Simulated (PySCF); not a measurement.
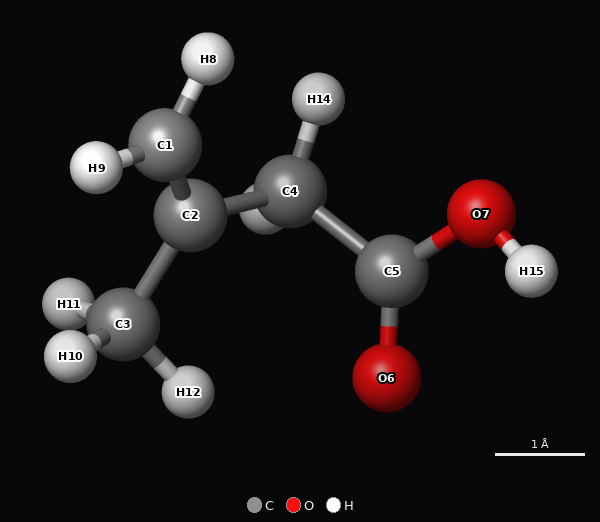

Fig. 1: The structure as given in the input (ball-and-stick view, seen at a tilt; atoms are numbered from 1 in the order of the input). Bond lengths as drawn: C–C 1.30 to 1.53 Å, C–H 1.07 to 1.10 Å, C–O 1.21 to 1.33 Å and H–O 0.95 Å.

**C5H8O2: spin–spin coupling calculation**

- system: C5H8O2 (3-methyl-3-butenoic acid)
- method: B3LYP/pcseg-1 H:pcJ-1 indirect spin-spin coupling, non-relativistic, gas phase (PySCF 2.14.0)

The geometry comes from this level: GFN2-xTB, MD frame at 3724.5 fs, 150 K.

Input file
```
{"job": {"kind": "j", "xc": "B3LYP", "basis": {"default": "pcseg-1", "H": "pcJ-1"}, "nuclei": ["H"]}, "charge": 0, "multiplicity": 1}
C     -0.515144    -2.049085    -0.210796
C      0.409125    -1.730750    -1.074331
C      0.658776    -2.434935    -2.365010
C      1.309601    -0.573587    -0.862683
C      2.635373    -1.140449    -0.361119
O      3.351649    -1.809189    -1.074077
O      2.886090    -0.883208     0.924049
H     -0.757937    -1.375161     0.611585
H     -1.106399    -2.929111    -0.357123
H      0.236957    -3.436222    -2.367323
H      0.241790    -1.822097    -3.168371
H      1.749514    -2.485325    -2.508394
H      1.444391     0.007660    -1.792159
H      0.898470     0.093618    -0.096348
H      3.619582    -1.429241     1.190917
```

The first line tells a small driver script what to run in PySCF; the rest is the geometry in Å.

Hardware: 1 CPU thread, shared host.

Run as:
```bash
OMP_NUM_THREADS=1 python <driver script> task.json out
```

Log
```
coarse grid: 12568 points
cycle   1  E = -345.4843990332  dE =  1.064e+00  |g| = 9.550e-01  |ddm| = 3.522e+00
cycle   2  E = -345.0722441288  dE =  4.122e-01  |g| = 1.753e+00  |ddm| = 2.075e+00
cycle   3  E = -345.6444155483  dE = -5.722e-01  |g| = 3.449e-01  |ddm| = 1.504e+00
cycle   4  E = -345.6674534185  dE = -2.304e-02  |g| = 8.091e-02  |ddm| = 3.145e-01
cycle   5  E = -345.6684158790  dE = -9.625e-04  |g| = 3.167e-02  |ddm| = 7.169e-02
cycle   6  E = -345.6686450966  dE = -2.292e-04  |g| = 5.998e-03  |ddm| = 3.244e-02
cycle   7  E = -345.6686517587  dE = -6.662e-06  |g| = 2.846e-03  |ddm| = 7.963e-03
final grid: 121432 points
cycle   8  E = -345.7448392097  dE = -2.967e-05  |g| = 8.681e-03  |ddm| = 2.797e-02
cycle   9  E = -345.7447981942  dE =  4.102e-05  |g| = 1.603e-02  |ddm| = 2.178e-02
cycle  10  E = -345.7448568908  dE = -5.870e-05  |g| = 1.963e-03  |ddm| = 1.442e-02
cycle  11  E = -345.7448577082  dE = -8.173e-07  |g| = 3.912e-04  |ddm| = 1.786e-03
cycle  12  E = -345.7448577317  dE = -2.356e-08  |g| = 1.936e-04  |ddm| = 4.622e-04
cycle  13  E = -345.7448577403  dE = -8.548e-09  |g| = 2.426e-05  |ddm| = 1.892e-04
cycle  14  E = -345.7448577404  dE = -1.411e-10  |g| = 7.035e-06  |ddm| = 3.970e-05
```

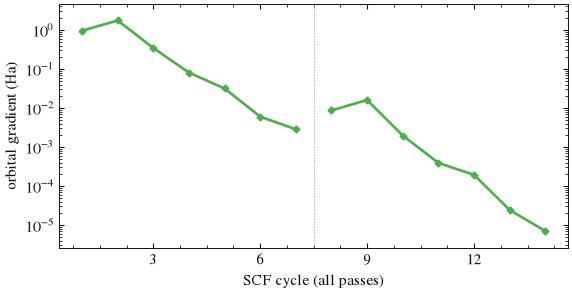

Fig. 2: Convergence of the self-consistent field: orbital gradient against the SCF cycle. The dotted line marks the change from a coarse to the final integration grid. The first 7 cycles use a coarse grid, the final grid takes over at cycle 8, and the field converges after 14 cycles in all.

```
converged SCF energy = -345.7448577404

Indirect spin-spin couplings (Hz)
  i      j    bonds     total        FC       PSO       DSO        SD
  7 H    8 H    2      2.534     3.332     2.725    -3.523         -
  7 H    9 H    4     -0.677    -0.005     1.035    -1.707         -
  7 H   10 H    4     -3.515    -2.959     0.969    -1.525         -
  7 H   11 H    4     -1.701    -1.074     1.154    -1.782         -
  7 H   12 H    4     -2.240    -1.795     0.832    -1.277         -
  7 H   14 H    6     -0.379    -0.049     0.667    -0.998         -
  8 H    9 H    4     -0.190    -0.582    -0.997     1.389         -
  8 H   10 H    4     -3.440    -3.098     0.552    -0.893         -
  8 H   11 H    4     -1.785    -1.300     0.903    -1.388         -
  8 H   12 H    4     -1.325    -0.697     1.174    -1.802         -
  8 H   13 H    4     -0.506     0.141     1.011    -1.659         -
  8 H   14 H    6     -0.428    -0.065     0.691    -1.053         -
  9 H   10 H    2    -12.611   -12.063     2.225    -2.773         -
  9 H   11 H    2    -12.577   -12.128     1.914    -2.362         -
  9 H   12 H    4      0.567     1.046     1.157    -1.636         -
  9 H   13 H    4      1.402     1.975     1.247    -1.820         -
  9 H   14 H    6     -0.231     0.087     0.617    -0.936         -
 10 H   11 H    2    -18.594   -18.322     1.871    -2.143         -
 10 H   12 H    4     -1.310    -1.730    -0.836     1.256         -
 10 H   13 H    4     -1.090    -0.723     0.822    -1.189         -
 10 H   14 H    6     -0.527    -0.076     0.943    -1.393         -
 11 H   12 H    4     -0.308    -0.636    -0.588     0.916         -
 11 H   14 H    6     -0.416    -0.068     0.552    -0.899         -
 12 H   13 H    2    -12.357   -12.148     1.590    -1.799         -
 12 H   14 H    4     -0.296     0.555     1.667    -2.518         -
 13 H   14 H    4      0.232     1.148     1.865    -2.782         -
```

Results in brief

- outcome: converged
- total energy: −345.744858 hartree
- HOMO: −6.99 eV
- LUMO: −0.46 eV
- dipole moment: 1.26 D
- wall time: 17 s
- peak memory: 0.82 GiB

Hardware: one thread of AMD EPYC 7B13. The machine was shared with other jobs.
